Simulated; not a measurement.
Run report: GaH$_{4}$Cl, molecular dynamics (part 1 of 3)

GaH$_{4}$Cl, computed with RKS PBE0/def2-SVP.

It belongs to a series of runs on one base structure; here: dynamics from the highest image of the converged band. Figures and captions count atoms from 1; the log counts them from 0 in places.

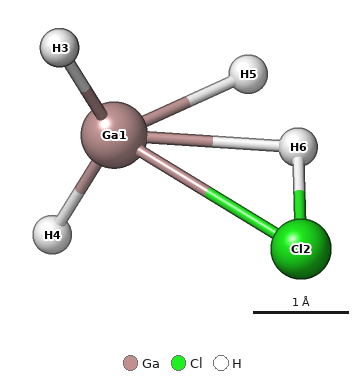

Figure 1. The starting structure (ball-and-stick view, seen at a tilt; atoms are numbered from 1 in the order of the input). Sticks mark near contacts.

**Summary**

| quantity | value |
| --- | --- |
| outcome | finished |
| mean temperature over the second half | 297 K |
| trajectory | 200 steps, 100 fs |
| ensemble | nve |
| temperature in the input | 100.0 K |
| time step | 0.5 fs |
| potential energy (last step) | −64943.2786 eV |
| mean-field energy (last step) | −64943.2786 eV |
| largest force (length of the vector) (last step) | 0.490 eV/Å |
| hardware | 1 thread of Arm Neoverse V2, 24 GiB of memory available, shared host |
| wall time | 5.2 min |
| peak memory | 0.13 GiB |

So short a trajectory is not equilibrated.

**Input**
```yaml
crystal:
  periodic: [false, false, false]
  atoms:
    - { symbol: Ga, position_ang: [0.016329, -0.343385, -0.142518] }
    - { symbol: Cl, position_ang: [0.016704, 0.028421, 2.372102] }
    - { symbol: H, position_ang: [1.427816, 0.098085, -0.620942] }
    - { symbol: H, position_ang: [-1.41914, 0.024669, -0.611914] }
    - { symbol: H, position_ang: [0.057579, -1.86068, 0.593215] }
    - { symbol: H, position_ang: [0.045413, -1.228807, 1.583458] }
basis:
  gaussian: { orbitals: def2-SVP }
hamiltonian:
  xc: pbe0
md:
  timestep: 0.5
  n_steps: 200
  ensemble: nve
  temperature: 100.0
  initial_velocities: maxwell_boltzmann
  seed: 5596
```

Launched with:
```bash
dft run input.yaml --threads 1 --pin off --max-ram 2048MiB --backend cpu --events-out ev --progress --plain --runs-dir out
```

**Output**
```
Engine: dft, aarch64-unknown-linux-gnu
Functional definition: PBE0
  parameter a = 0.25
  parameter kappa = 0.804
  parameter beta = 0.06672455060314922
  exchange = (1 - a)*pbe_x(kappa = kappa, mu = beta*pi^2/3) + a*exact_x
  correlation = pbe_c(beta = beta)
733 factors; integrals over basis functions are off by at most 3.1e-4 eV
mean field evaluation 1: about -64942.6584 eV, gradient 2.0e1 eV
mean field evaluation 2: about -64942.6508 eV, gradient 2.3e1 eV
mean field evaluation 4: about -64943.1998 eV, gradient 2.5e-1 eV
mean field evaluation 8: about -64943.1980 eV, gradient 1.2e-2 eV
mean field -64943.19802530 eV, -2386.6185073492 hartree, gradient 5.8e-5 eV, S^2 0.000000; 0 other end points of the search recorded, 0 dependent functions left out
the calculation of the forces begins
reference -64943.19805177 eV, -2386.6185083220 hartree; 26, 26 occupied and 44, 44 virtual orbitals, 733 factors
md step     0: t =     0.00 fs  T =   100.0 K  F+E_penalty+E_count = -64943.19802530 eV  E_kin = 0.051704 eV  conserved = -64943.14632130 eV  (22 SCF iters)
these checks for a lower state are left out or cut short: starts, cluster_reference, orbital_swaps, neighbouring_geometries, increment
733 factors; integrals over basis functions are off by at most 3.1e-4 eV
mean field evaluation 16: about -64943.1974 eV, gradient 3.6e-4 eV
mean field -64943.19744626 eV, -2386.6184860698 hartree, gradient 1.2e-5 eV, S^2 0.000000; 0 other end points of the search recorded, 0 dependent functions left out
the calculation of the forces begins
reference -64943.19747273 eV, -2386.6184870425 hartree; 26, 26 occupied and 44, 44 virtual orbitals, 733 factors
md step     1: t =     0.50 fs  T =    98.9 K  F+E_penalty+E_count = -64943.19744626 eV  E_kin = 0.051128 eV  conserved = -64943.14631848 eV  (21 SCF iters)
[... from here on the SCF iterations and repeated set-up lines of each step are left out, up to the last step ...]
md step     2: t =     1.00 fs  T =    95.5 K  F+E_penalty+E_count = -64943.19566465 eV  E_kin = 0.049355 eV  conserved = -64943.14630963 eV  (22 SCF iters)
md step     3: t =     1.50 fs  T =    90.0 K  F+E_penalty+E_count = -64943.19282728 eV  E_kin = 0.046532 eV  conserved = -64943.14629522 eV  (22 SCF iters)
md step     4: t =     2.00 fs  T =    82.9 K  F+E_penalty+E_count = -64943.18916470 eV  E_kin = 0.042887 eV  conserved = -64943.14627723 eV  (22 SCF iters)
md step     5: t =     2.50 fs  T =    74.9 K  F+E_penalty+E_count = -64943.18496427 eV  E_kin = 0.038707 eV  conserved = -64943.14625755 eV  (21 SCF iters)
md step     6: t =     3.00 fs  T =    66.3 K  F+E_penalty+E_count = -64943.18054057 eV  E_kin = 0.034303 eV  conserved = -64943.14623806 eV  (21 SCF iters)
md step     7: t =     3.50 fs  T =    58.0 K  F+E_penalty+E_count = -64943.17620470 eV  E_kin = 0.029984 eV  conserved = -64943.14622052 eV  (21 SCF iters)
md step     8: t =     4.00 fs  T =    50.3 K  F+E_penalty+E_count = -64943.17223565 eV  E_kin = 0.026029 eV  conserved = -64943.14620655 eV  (21 SCF iters)
md step     9: t =     4.50 fs  T =    43.8 K  F+E_penalty+E_count = -64943.16885601 eV  E_kin = 0.022659 eV  conserved = -64943.14619717 eV  (21 SCF iters)
md step    10: t =     5.00 fs  T =    38.7 K  F+E_penalty+E_count = -64943.16621511 eV  E_kin = 0.020022 eV  conserved = -64943.14619293 eV  (21 SCF iters)
md step    11: t =     5.50 fs  T =    35.2 K  F+E_penalty+E_count = -64943.16438015 eV  E_kin = 0.018186 eV  conserved = -64943.14619384 eV  (21 SCF iters)
md step    12: t =     6.00 fs  T =    33.1 K  F+E_penalty+E_count = -64943.16333637 eV  E_kin = 0.017137 eV  conserved = -64943.14619934 eV  (21 SCF iters)
md step    13: t =     6.50 fs  T =    32.5 K  F+E_penalty+E_count = -64943.16299612 eV  E_kin = 0.016788 eV  conserved = -64943.14620838 eV  (20 SCF iters)
md step    14: t =     7.00 fs  T =    32.9 K  F+E_penalty+E_count = -64943.16321584 eV  E_kin = 0.016996 eV  conserved = -64943.14621952 eV  (21 SCF iters)
md step    15: t =     7.50 fs  T =    34.0 K  F+E_penalty+E_count = -64943.16381905 eV  E_kin = 0.017588 eV  conserved = -64943.14623110 eV  (21 SCF iters)
md step    16: t =     8.00 fs  T =    35.6 K  F+E_penalty+E_count = -64943.16462262 eV  E_kin = 0.018381 eV  conserved = -64943.14624131 eV  (21 SCF iters)
md step    17: t =     8.50 fs  T =    37.2 K  F+E_penalty+E_count = -64943.16546382 eV  E_kin = 0.019215 eV  conserved = -64943.14624898 eV  (20 SCF iters)
md step    18: t =     9.00 fs  T =    38.6 K  F+E_penalty+E_count = -64943.16622244 eV  E_kin = 0.019969 eV  conserved = -64943.14625301 eV  (22 SCF iters)
md step    19: t =     9.50 fs  T =    39.8 K  F+E_penalty+E_count = -64943.16683686 eV  E_kin = 0.020584 eV  conserved = -64943.14625287 eV  (22 SCF iters)
md step    20: t =    10.00 fs  T =    40.7 K  F+E_penalty+E_count = -64943.16731038 eV  E_kin = 0.021061 eV  conserved = -64943.14624908 eV  (24 SCF iters)
md step    21: t =    10.50 fs  T =    41.5 K  F+E_penalty+E_count = -64943.16770502 eV  E_kin = 0.021463 eV  conserved = -64943.14624242 eV  (22 SCF iters)
md step    22: t =    11.00 fs  T =    42.3 K  F+E_penalty+E_count = -64943.16812604 eV  E_kin = 0.021892 eV  conserved = -64943.14623453 eV  (21 SCF iters)
md step    23: t =    11.50 fs  T =    43.5 K  F+E_penalty+E_count = -64943.16869687 eV  E_kin = 0.022470 eV  conserved = -64943.14622725 eV  (22 SCF iters)
md step    24: t =    12.00 fs  T =    45.1 K  F+E_penalty+E_count = -64943.16953066 eV  E_kin = 0.023308 eV  conserved = -64943.14622229 eV  (22 SCF iters)
md step    25: t =    12.50 fs  T =    47.4 K  F+E_penalty+E_count = -64943.17070338 eV  E_kin = 0.024482 eV  conserved = -64943.14622093 eV  (22 SCF iters)
md step    26: t =    13.00 fs  T =    50.3 K  F+E_penalty+E_count = -64943.17223385 eV  E_kin = 0.026010 eV  conserved = -64943.14622374 eV  (22 SCF iters)
md step    27: t =    13.50 fs  T =    53.9 K  F+E_penalty+E_count = -64943.17407465 eV  E_kin = 0.027844 eV  conserved = -64943.14623023 eV  (21 SCF iters)
md step    28: t =    14.00 fs  T =    57.8 K  F+E_penalty+E_count = -64943.17611680 eV  E_kin = 0.029877 eV  conserved = -64943.14623987 eV  (21 SCF iters)
md step    29: t =    14.50 fs  T =    61.8 K  F+E_penalty+E_count = -64943.17820373 eV  E_kin = 0.031953 eV  conserved = -64943.14625079 eV  (21 SCF iters)
md step    30: t =    15.00 fs  T =    65.6 K  F+E_penalty+E_count = -64943.18015656 eV  E_kin = 0.033895 eV  conserved = -64943.14626153 eV  (20 SCF iters)
md step    31: t =    15.50 fs  T =    68.7 K  F+E_penalty+E_count = -64943.18180039 eV  E_kin = 0.035530 eV  conserved = -64943.14627031 eV  (21 SCF iters)
md step    32: t =    16.00 fs  T =    71.0 K  F+E_penalty+E_count = -64943.18299064 eV  E_kin = 0.036715 eV  conserved = -64943.14627589 eV  (22 SCF iters)
md step    33: t =    16.50 fs  T =    72.2 K  F+E_penalty+E_count = -64943.18363309 eV  E_kin = 0.037356 eV  conserved = -64943.14627748 eV  (22 SCF iters)
md step    34: t =    17.00 fs  T =    72.4 K  F+E_penalty+E_count = -64943.18369603 eV  E_kin = 0.037421 eV  conserved = -64943.14627512 eV  (22 SCF iters)
md step    35: t =    17.50 fs  T =    71.5 K  F+E_penalty+E_count = -64943.18321233 eV  E_kin = 0.036943 eV  conserved = -64943.14626923 eV  (22 SCF iters)
md step    36: t =    18.00 fs  T =    69.7 K  F+E_penalty+E_count = -64943.18227329 eV  E_kin = 0.036013 eV  conserved = -64943.14626044 eV  (21 SCF iters)
md step    37: t =    18.50 fs  T =    67.2 K  F+E_penalty+E_count = -64943.18101593 eV  E_kin = 0.034766 eV  conserved = -64943.14625003 eV  (22 SCF iters)
md step    38: t =    19.00 fs  T =    64.5 K  F+E_penalty+E_count = -64943.17960490 eV  E_kin = 0.033365 eV  conserved = -64943.14623952 eV  (21 SCF iters)
md step    39: t =    19.50 fs  T =    61.9 K  F+E_penalty+E_count = -64943.17821175 eV  E_kin = 0.031982 eV  conserved = -64943.14622963 eV  (21 SCF iters)
md step    40: t =    20.00 fs  T =    59.5 K  F+E_penalty+E_count = -64943.17699723 eV  E_kin = 0.030776 eV  conserved = -64943.14622162 eV  (22 SCF iters)
md step    41: t =    20.50 fs  T =    57.8 K  F+E_penalty+E_count = -64943.17609420 eV  E_kin = 0.029878 eV  conserved = -64943.14621621 eV  (22 SCF iters)
md step    42: t =    21.00 fs  T =    56.8 K  F+E_penalty+E_count = -64943.17559657 eV  E_kin = 0.029383 eV  conserved = -64943.14621369 eV  (22 SCF iters)
md step    43: t =    21.50 fs  T =    56.7 K  F+E_penalty+E_count = -64943.17555403 eV  E_kin = 0.029340 eV  conserved = -64943.14621379 eV  (23 SCF iters)
md step    44: t =    22.00 fs  T =    57.6 K  F+E_penalty+E_count = -64943.17597409 eV  E_kin = 0.029758 eV  conserved = -64943.14621633 eV  (23 SCF iters)
md step    45: t =    22.50 fs  T =    59.2 K  F+E_penalty+E_count = -64943.17682881 eV  E_kin = 0.030608 eV  conserved = -64943.14622037 eV  (24 SCF iters)
md step    46: t =    23.00 fs  T =    61.6 K  F+E_penalty+E_count = -64943.17806752 eV  E_kin = 0.031843 eV  conserved = -64943.14622481 eV  (24 SCF iters)
md step    47: t =    23.50 fs  T =    64.6 K  F+E_penalty+E_count = -64943.17963204 eV  E_kin = 0.033403 eV  conserved = -64943.14622873 eV  (24 SCF iters)
md step    48: t =    24.00 fs  T =    68.2 K  F+E_penalty+E_count = -64943.18147108 eV  E_kin = 0.035240 eV  conserved = -64943.14623129 eV  (22 SCF iters)
md step    49: t =    24.50 fs  T =    72.2 K  F+E_penalty+E_count = -64943.18355215 eV  E_kin = 0.037320 eV  conserved = -64943.14623218 eV  (21 SCF iters)
md step    50: t =    25.00 fs  T =    76.7 K  F+E_penalty+E_count = -64943.18586736 eV  E_kin = 0.039636 eV  conserved = -64943.14623122 eV  (22 SCF iters)
md step    51: t =    25.50 fs  T =    81.6 K  F+E_penalty+E_count = -64943.18843350 eV  E_kin = 0.042204 eV  conserved = -64943.14622901 eV  (22 SCF iters)
md step    52: t =    26.00 fs  T =    87.1 K  F+E_penalty+E_count = -64943.19128487 eV  E_kin = 0.045058 eV  conserved = -64943.14622657 eV  (21 SCF iters)
md step    53: t =    26.50 fs  T =    93.3 K  F+E_penalty+E_count = -64943.19446062 eV  E_kin = 0.048236 eV  conserved = -64943.14622437 eV  (21 SCF iters)
md step    54: t =    27.00 fs  T =   100.1 K  F+E_penalty+E_count = -64943.19799238 eV  E_kin = 0.051769 eV  conserved = -64943.14622346 eV  (20 SCF iters)
md step    55: t =    27.50 fs  T =   107.7 K  F+E_penalty+E_count = -64943.20189084 eV  E_kin = 0.055666 eV  conserved = -64943.14622438 eV  (22 SCF iters)
md step    56: t =    28.00 fs  T =   115.9 K  F+E_penalty+E_count = -64943.20613754 eV  E_kin = 0.059910 eV  conserved = -64943.14622736 eV  (21 SCF iters)
md step    57: t =    28.50 fs  T =   124.7 K  F+E_penalty+E_count = -64943.21068106 eV  E_kin = 0.064450 eV  conserved = -64943.14623137 eV  (23 SCF iters)
md step    58: t =    29.00 fs  T =   133.9 K  F+E_penalty+E_count = -64943.21544374 eV  E_kin = 0.069206 eV  conserved = -64943.14623756 eV  (23 SCF iters)
md step    59: t =    29.50 fs  T =   143.3 K  F+E_penalty+E_count = -64943.22032526 eV  E_kin = 0.074081 eV  conserved = -64943.14624437 eV  (23 SCF iters)
md step    60: t =    30.00 fs  T =   152.7 K  F+E_penalty+E_count = -64943.22521780 eV  E_kin = 0.078967 eV  conserved = -64943.14625094 eV  (23 SCF iters)
md step    61: t =    30.50 fs  T =   162.0 K  F+E_penalty+E_count = -64943.23001855 eV  E_kin = 0.083762 eV  conserved = -64943.14625642 eV  (23 SCF iters)
md step    62: t =    31.00 fs  T =   170.9 K  F+E_penalty+E_count = -64943.23464196 eV  E_kin = 0.088382 eV  conserved = -64943.14626037 eV  (23 SCF iters)
md step    63: t =    31.50 fs  T =   179.4 K  F+E_penalty+E_count = -64943.23902785 eV  E_kin = 0.092765 eV  conserved = -64943.14626245 eV  (22 SCF iters)
md step    64: t =    32.00 fs  T =   187.4 K  F+E_penalty+E_count = -64943.24314516 eV  E_kin = 0.096882 eV  conserved = -64943.14626292 eV  (24 SCF iters)
md step    65: t =    32.50 fs  T =   194.8 K  F+E_penalty+E_count = -64943.24698871 eV  E_kin = 0.100727 eV  conserved = -64943.14626195 eV  (23 SCF iters)
md step    66: t =    33.00 fs  T =   201.7 K  F+E_penalty+E_count = -64943.25057234 eV  E_kin = 0.104311 eV  conserved = -64943.14626090 eV  (22 SCF iters)
md step    67: t =    33.50 fs  T =   208.2 K  F+E_penalty+E_count = -64943.25391505 eV  E_kin = 0.107655 eV  conserved = -64943.14626024 eV  (23 SCF iters)
md step    68: t =    34.00 fs  T =   214.2 K  F+E_penalty+E_count = -64943.25702936 eV  E_kin = 0.110769 eV  conserved = -64943.14626067 eV  (22 SCF iters)
md step    69: t =    34.50 fs  T =   219.8 K  F+E_penalty+E_count = -64943.25991100 eV  E_kin = 0.113649 eV  conserved = -64943.14626239 eV  (23 SCF iters)
md step    70: t =    35.00 fs  T =   224.9 K  F+E_penalty+E_count = -64943.26253732 eV  E_kin = 0.116271 eV  conserved = -64943.14626600 eV  (22 SCF iters)
md step    71: t =    35.50 fs  T =   229.4 K  F+E_penalty+E_count = -64943.26487145 eV  E_kin = 0.118603 eV  conserved = -64943.14626846 eV  (22 SCF iters)
md step    72: t =    36.00 fs  T =   233.3 K  F+E_penalty+E_count = -64943.26688758 eV  E_kin = 0.120619 eV  conserved = -64943.14626852 eV  (22 SCF iters)
md step    73: t =    36.50 fs  T =   236.6 K  F+E_penalty+E_count = -64943.26859696 eV  E_kin = 0.122333 eV  conserved = -64943.14626419 eV  (22 SCF iters)
md step    74: t =    37.00 fs  T =   239.5 K  F+E_penalty+E_count = -64943.27007878 eV  E_kin = 0.123824 eV  conserved = -64943.14625431 eV  (22 SCF iters)
md step    75: t =    37.50 fs  T =   242.3 K  F+E_penalty+E_count = -64943.27149832 eV  E_kin = 0.125259 eV  conserved = -64943.14623905 eV  (22 SCF iters)
md step    76: t =    38.00 fs  T =   245.4 K  F+E_penalty+E_count = -64943.27310057 eV  E_kin = 0.126880 eV  conserved = -64943.14622095 eV  (22 SCF iters)
md step    77: t =    38.50 fs  T =   249.4 K  F+E_penalty+E_count = -64943.27516895 eV  E_kin = 0.128964 eV  conserved = -64943.14620464 eV  (23 SCF iters)
md step    78: t =    39.00 fs  T =   254.8 K  F+E_penalty+E_count = -64943.27795298 eV  E_kin = 0.131757 eV  conserved = -64943.14619576 eV  (22 SCF iters)
md step    79: t =    39.50 fs  T =   261.8 K  F+E_penalty+E_count = -64943.28158307 eV  E_kin = 0.135384 eV  conserved = -64943.14619899 eV  (22 SCF iters)
md step    80: t =    40.00 fs  T =   270.4 K  F+E_penalty+E_count = -64943.28600230 eV  E_kin = 0.139787 eV  conserved = -64943.14621553 eV  (22 SCF iters)
md step    81: t =    40.50 fs  T =   279.9 K  F+E_penalty+E_count = -64943.29094757 eV  E_kin = 0.144705 eV  conserved = -64943.14624281 eV  (22 SCF iters)
md step    82: t =    41.00 fs  T =   289.6 K  F+E_penalty+E_count = -64943.29599244 eV  E_kin = 0.149719 eV  conserved = -64943.14627343 eV  (22 SCF iters)
md step    83: t =    41.50 fs  T =   298.5 K  F+E_penalty+E_count = -64943.30065184 eV  E_kin = 0.154351 eV  conserved = -64943.14630115 eV  (22 SCF iters)
md step    84: t =    42.00 fs  T =   305.9 K  F+E_penalty+E_count = -64943.30450301 eV  E_kin = 0.158185 eV  conserved = -64943.14631770 eV  (22 SCF iters)
md step    85: t =    42.50 fs  T =   311.4 K  F+E_penalty+E_count = -64943.30730228 eV  E_kin = 0.160984 eV  conserved = -64943.14631868 eV  (22 SCF iters)
md step    86: t =    43.00 fs  T =   314.8 K  F+E_penalty+E_count = -64943.30905051 eV  E_kin = 0.162746 eV  conserved = -64943.14630422 eV  (22 SCF iters)
md step    87: t =    43.50 fs  T =   316.6 K  F+E_penalty+E_count = -64943.30999428 eV  E_kin = 0.163716 eV  conserved = -64943.14627781 eV  (23 SCF iters)
md step    88: t =    44.00 fs  T =   317.8 K  F+E_penalty+E_count = -64943.31056812 eV  E_kin = 0.164322 eV  conserved = -64943.14624576 eV  (22 SCF iters)
md step    89: t =    44.50 fs  T =   319.3 K  F+E_penalty+E_count = -64943.31129407 eV  E_kin = 0.165079 eV  conserved = -64943.14621539 eV  (22 SCF iters)
md step    90: t =    45.00 fs  T =   322.0 K  F+E_penalty+E_count = -64943.31266504 eV  E_kin = 0.166472 eV  conserved = -64943.14619335 eV  (22 SCF iters)
md step    91: t =    45.50 fs  T =   326.6 K  F+E_penalty+E_count = -64943.31503845 eV  E_kin = 0.168854 eV  conserved = -64943.14618428 eV  (22 SCF iters)
md step    92: t =    46.00 fs  T =   333.4 K  F+E_penalty+E_count = -64943.31856177 eV  E_kin = 0.172372 eV  conserved = -64943.14618992 eV  (21 SCF iters)
md step    93: t =    46.50 fs  T =   342.2 K  F+E_penalty+E_count = -64943.32314483 eV  E_kin = 0.176936 eV  conserved = -64943.14620862 eV  (22 SCF iters)
md step    94: t =    47.00 fs  T =   352.5 K  F+E_penalty+E_count = -64943.32848492 eV  E_kin = 0.182249 eV  conserved = -64943.14623565 eV  (22 SCF iters)
md step    95: t =    47.50 fs  T =   363.4 K  F+E_penalty+E_count = -64943.33414113 eV  E_kin = 0.187877 eV  conserved = -64943.14626447 eV  (22 SCF iters)
md step    96: t =    48.00 fs  T =   374.0 K  F+E_penalty+E_count = -64943.33964126 eV  E_kin = 0.193354 eV  conserved = -64943.14628762 eV  (23 SCF iters)
md step    97: t =    48.50 fs  T =   383.5 K  F+E_penalty+E_count = -64943.34459791 eV  E_kin = 0.198299 eV  conserved = -64943.14629923 eV  (22 SCF iters)
md step    98: t =    49.00 fs  T =   391.7 K  F+E_penalty+E_count = -64943.34879999 eV  E_kin = 0.202503 eV  conserved = -64943.14629732 eV  (23 SCF iters)
md step    99: t =    49.50 fs  T =   398.4 K  F+E_penalty+E_count = -64943.35224757 eV  E_kin = 0.205964 eV  conserved = -64943.14628406 eV  (22 SCF iters)
md step   100: t =    50.00 fs  T =   403.9 K  F+E_penalty+E_count = -64943.35511699 eV  E_kin = 0.208851 eV  conserved = -64943.14626634 eV  (22 SCF iters)
md step   101: t =    50.50 fs  T =   408.9 K  F+E_penalty+E_count = -64943.35766074 eV  E_kin = 0.211408 eV  conserved = -64943.14625230 eV  (22 SCF iters)
md step   102: t =    51.00 fs  T =   413.6 K  F+E_penalty+E_count = -64943.36008343 eV  E_kin = 0.213835 eV  conserved = -64943.14624872 eV  (22 SCF iters)
md step   103: t =    51.50 fs  T =   418.1 K  F+E_penalty+E_count = -64943.36244202 eV  E_kin = 0.216184 eV  conserved = -64943.14625767 eV  (22 SCF iters)
md step   104: t =    52.00 fs  T =   422.3 K  F+E_penalty+E_count = -64943.36461587 eV  E_kin = 0.218340 eV  conserved = -64943.14627567 eV  (22 SCF iters)
```
